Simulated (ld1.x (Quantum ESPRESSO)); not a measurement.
# Ge: generating and testing a PAW potential, part 2 of 2

Do these settings give a usable potential? It is generated, then checked for transferability, scattering, ghosts and hardness.

ld1.x (Quantum ESPRESSO) 7.5; PBE, scalar-relativistic. Earlier steps stand in the parts before.

## (3) Transferability test

Ge.test.in

```
 &input
   title='Ge', zed=32., rel=1, dft='PBE', iswitch=2,
   config='[Ar] 3d10 4s2 4p0'
 /
 &test
   file_pseudo='Ge.UPF', nconf=8,
   configts(1)='3s2 3p6 3d10 4s2 4p0',
   configts(2)='3s2 3p6 3d10 4s2 4p2',
   configts(3)='3s2 3p6 3d10 4s2 4p1',
   configts(4)='3s2 3p6 3d10 4s1 4p0',
   configts(5)='3s1 3p6 3d10 4s2 4p2',
   configts(6)='3s2 3p6 3d10 4s0 4p0',
   configts(7)='3s2 3p6 3d10 4s0 4p4',
   configts(8)='3s2 3p5 3d10 4s2 4p2'
 /
```

On the command line:

```
$ ld1.x < Ge.test.in > Ge.test.out
```

Ge.test.out, the pseudopotential blocks:

```text
     ---------------------- Testing the pseudopotential ----------------------

     Ge
     scalar relativistic calculation

     atomic number is 32.00   valence charge is 22.00
     dft =SLA  PW   PBX  PBC   lsd =0 sic =0 latt =0  beta=0.20 tr2=1.0E-14
     mesh =1207 r(mesh) = 100.41023 xmin = -7.00 dx = 0.01250

     n l     nl             e AE (Ry)        e PS (Ry)    De AE-PS (Ry)
     1 0     3S   1( 2.00)      -13.85029      -13.85004       -0.00025
     2 1     3P   1( 6.00)       -9.96437       -9.96414       -0.00023
     3 2     3D   1(10.00)       -3.61570       -3.61552       -0.00018
     2 0     4S   1( 2.00)       -2.14976       -2.14973       -0.00004
     3 1     4P   1( 0.00)       -1.45571       -1.45566       -0.00005

     eps = 3.1E-15  iter = 18

     Etot =   -4195.988126 Ry,   -2097.994063 Ha,  -57089.326796 eV
     Etotps =  -690.180110 Ry,    -345.090055 Ha,   -9390.378775 eV

     Ekin =     645.575461 Ry,     322.787731 Ha,    8783.501612 eV
     Encl =   -1651.543903 Ry,    -825.771951 Ha,  -22470.399521 eV
     Ehrt =     473.828169 Ry,     236.914085 Ha,    6446.760663 eV
     Ecxc =    -158.039837 Ry,     -79.019919 Ha,   -2150.241529 eV
     (Ecc =      -0.012420 Ry,      -0.006210 Ha,      -0.168986 eV)

     ---------------------- End of pseudopotential test ----------------------

     ---------------------- Testing the pseudopotential ----------------------

     Ge
     scalar relativistic calculation

     atomic number is 32.00   valence charge is 22.00
     dft =SLA  PW   PBX  PBC   lsd =0 sic =0 latt =0  beta=0.20 tr2=1.0E-14
     mesh =1207 r(mesh) = 100.41023 xmin = -7.00 dx = 0.01250

     n l     nl             e AE (Ry)        e PS (Ry)    De AE-PS (Ry)
     1 0     3S   1( 2.00)      -12.38385      -12.36909       -0.01476  !
     2 1     3P   1( 6.00)       -8.49795       -8.49480       -0.00315
     3 2     3D   1(10.00)       -2.15431       -2.16144        0.00713  !
     2 0     4S   1( 2.00)       -0.86222       -0.86115       -0.00107
     3 1     4P   1( 2.00)       -0.28630       -0.28562       -0.00067

     eps = 5.0E-15  iter = 32

     Etot =   -4197.669992 Ry,   -2098.834996 Ha,  -57112.209742 eV
     Etotps =  -691.859979 Ry,    -345.929989 Ha,   -9413.234553 eV
     dEtot_ae =      -1.681865 Ry
     dEtot_ps =      -1.679869 Ry,   Delta E=      -0.001997 Ry

     Ekin =     650.829842 Ry,     325.414921 Ha,    8854.991108 eV
     Encl =   -1687.698940 Ry,    -843.849470 Ha,  -22962.313867 eV
     Ehrt =     504.141413 Ry,     252.070707 Ha,    6859.193356 eV
     Ecxc =    -159.132293 Ry,     -79.566147 Ha,   -2165.105150 eV
     (Ecc =      -0.012420 Ry,      -0.006210 Ha,      -0.168986 eV)

     ---------------------- End of pseudopotential test ----------------------

     ---------------------- Testing the pseudopotential ----------------------

     Ge
     scalar relativistic calculation

     atomic number is 32.00   valence charge is 22.00
     dft =SLA  PW   PBX  PBC   lsd =0 sic =0 latt =0  beta=0.20 tr2=1.0E-14
     mesh =1207 r(mesh) = 100.41023 xmin = -7.00 dx = 0.01250

     n l     nl             e AE (Ry)        e PS (Ry)    De AE-PS (Ry)
     1 0     3S   1( 2.00)      -13.04723      -13.03189       -0.01534  !
     2 1     3P   1( 6.00)       -9.16139       -9.14682       -0.01457  !
     3 2     3D   1(10.00)       -2.81637       -2.80500       -0.01137  !
     2 0     4S   1( 2.00)       -1.45956       -1.45797       -0.00159
     3 1     4P   1( 1.00)       -0.82628       -0.82481       -0.00147

     eps = 5.2E-15  iter = 29

     Etot =   -4197.122869 Ry,   -2098.561434 Ha,  -57104.765750 eV
     Etotps =  -691.314097 Ry,    -345.657049 Ha,   -9405.807460 eV
     dEtot_ae =      -1.134742 Ry
     dEtot_ps =      -1.133987 Ry,   Delta E=      -0.000755 Ry

     Ekin =     649.086569 Ry,     324.543285 Ha,    8831.272673 eV
     Encl =   -1672.088136 Ry,    -836.044068 Ha,  -22749.918054 eV
     Ehrt =     490.338579 Ry,     245.169289 Ha,    6671.396226 eV
     Ecxc =    -158.651109 Ry,     -79.325555 Ha,   -2158.558306 eV
     (Ecc =      -0.012420 Ry,      -0.006210 Ha,      -0.168986 eV)

     ---------------------- End of pseudopotential test ----------------------

     ---------------------- Testing the pseudopotential ----------------------

     Ge
     scalar relativistic calculation

     atomic number is 32.00   valence charge is 22.00
     dft =SLA  PW   PBX  PBC   lsd =0 sic =0 latt =0  beta=0.20 tr2=1.0E-14
     mesh =1207 r(mesh) = 100.41023 xmin = -7.00 dx = 0.01250

     n l     nl             e AE (Ry)        e PS (Ry)    De AE-PS (Ry)
     1 0     3S   1( 2.00)      -14.88343      -14.90553        0.02210  !
     2 1     3P   1( 6.00)      -10.99652      -11.00543        0.00891  !
     3 2     3D   1(10.00)       -4.63739       -4.63821        0.00081
     2 0     4S   1( 1.00)       -2.97339       -2.97885        0.00545  !
     3 1     4P   1( 0.00)       -2.20993       -2.22148        0.01154  !

     eps = 9.6E-15  iter = 24

     Etot =   -4193.431031 Ry,   -2096.715516 Ha,  -57054.535744 eV
     Etotps =  -687.620510 Ry,    -343.810255 Ha,   -9355.553647 eV
     dEtot_ae =       2.557095 Ry
     dEtot_ps =       2.559600 Ry,   Delta E=      -0.002505 Ry

     Ekin =     638.258956 Ry,     319.129478 Ha,    8683.955492 eV
     Encl =   -1622.482439 Ry,    -811.241219 Ha,  -22074.998161 eV
     Ehrt =     453.775601 Ry,     226.887801 Ha,    6173.931577 eV
     Ecxc =    -157.172629 Ry,     -78.586314 Ha,   -2138.442556 eV
     (Ecc =      -0.012420 Ry,      -0.006210 Ha,      -0.168986 eV)

     ---------------------- End of pseudopotential test ----------------------
```

4 tests gave no usable energy difference (3s1 3p6 3d10 4s2 4p2; 3s2 3p6 3d10 4s0 4p0; 3s2 3p6 3d10 4s0 4p4; 3s2 3p5 3d10 4s2 4p2); the test run stopped with "negative rho".

The tests as a table, with energies relative to 3s2 3p6 3d10 4s2 4p0.

```tsv
valence configuration	charge	ΔE all-electron (eV)	error AE − PS (meV)
3s2 3p6 3d10 4s2 4p2	0	-22.883	-27
3s2 3p6 3d10 4s2 4p1	+1	-15.439	-10
3s2 3p6 3d10 4s1 4p0	+3	34.791	-34
```

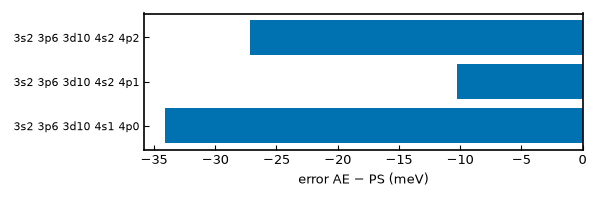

Error of the potential in each test configuration.

## (4) Logarithmic derivatives

Taken from the files of the generation run. The phase is arctan(r·u′/u) with u = r·R, unwrapped, with energies in Ry. A pole is an energy at which the radial function vanishes at the test radius. The pseudo phase is shifted by a multiple of π to meet the all-electron one at the reference energy. Levels narrower than the energy grid can be missing from the poles. Left out: p, where the overlap operator is not positive , so their phases aren't trusted. The last column is the largest difference on the grid between −1 and +1 Ry.

| channel | radius (bohr) | reference (Ry) | poles AE | poles PS | window around the reference with phases within 0.05 rad (Ry) | largest difference near zero (rad) |
| --- | --- | --- | --- | --- | --- | --- |
| s | 1.26 | -2.15 | -13.25 | -13.25 | the whole range | 0.002 |
| d | 1.26 | -3.62 | -2.40 | -2.40 | the whole range | 0.001 |

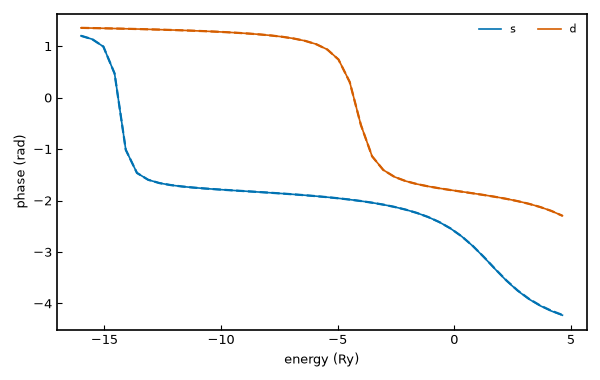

Phases by channel: all-electron solid, pseudo dashed.

## (5) Cutoff and ghost test in a Bessel basis

A separate test, outside the generator: the pseudo-atom's Hamiltonian at the reference potential is diagonalised in spherical Bessel functions j_l(qr) that vanish at 20 bohr, with q² up to the cutoff.

No cutoffs are read. The overlap operator is not positive in p (lowest eigenvalue -1706.867), so the test is not defined there. The ghost test is not conclusive.

## (6) What came out

What follows sums up all 2 parts.

| quantity | value |
| --- | --- |
| cutoffs | not determined |
| bound ghosts | not determined |
| largest test error (AE − PS) | -34 meV, for 3s2 3p6 3d10 4s1 4p0 (4 tests unsolved) |
| largest phase difference near zero energy, channels read | 0.002 rad |
| lowest eigenvalue of the overlap (Bessel basis) | -1706.867 (p) |

**Reading.** The overlap operator is not positive definite in p, so a plane-wave run would break down once the basis is large enough. The worst unpolarised test, 3s2 3p6 3d10 4s1 4p0, is off by 34 meV on 34.8 eV; by total energies transferability rates as fair where solved. The test run broke off, so later configurations gave nothing; the verdict rests on few tests. No cutoffs are read. Ghosts could not be judged. Near zero energy the phases of the channels with partial waves that could be evaluated agree within 0.002 rad. All of this concerns the isolated atom, not yet a solid.

Time and hardware: the calculation behind this took 3.6 s of wall time on one thread (processor not recorded).
